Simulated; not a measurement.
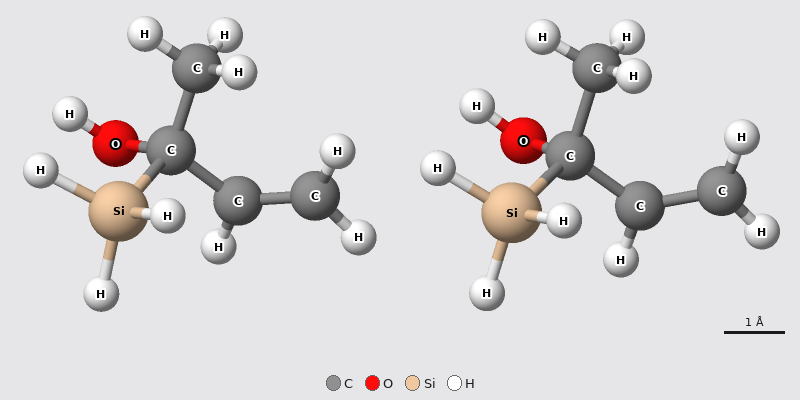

Two geometries of C4H10OSi, drawn at one scale. One is the start of a relaxation, the other its converged end. Style: ball-and-stick. Shown at a tilt.

Level of theory: RKS PBE0/cc-pVDZ. Settings: no spin polarisation; force threshold 0.015 eV/Å; at most 40 steps.

**Which of the two is the end point?**

The left one is the relaxed one. The run was meant to prepare an end point of a later path (torsion) calculation, from a guessed geometry; whether the relaxed structure still is that end point isn't judged here. The energy falls by 11.9 kcal/mol in 11 accepted moves (12 points after the start). The largest force component goes from 4.1 to 0.012 eV/Å. The line search rejected the trial step at point 4 of the run, counted from 0. The atom that moves furthest after the best rigid fit is an H atom (0.42 Å). Largest moves by element: H 0.42 Å, C 0.18 Å, O 0.16 Å, Si 0.13 Å. Near-neighbour distances that change, for instance: C–C 1.646 → 1.522 Å, C–C 1.401 → 1.335 Å, C–Si 1.997 → 1.934 Å, C–H 1.056 → 1.092 Å. Bond angles that change, for instance: O–C–Si 114.2° → 107.1°, H–C–H 121.7° → 116.9°, C–C–Si 107.5° → 112.0°. The run took 87 s on 2 threads of Intel(R) Xeon(R) Platinum 8259CL CPU @ 2.50GHz (Skylake/Cascade Lake) (shared host), peak memory 0.41 GiB.
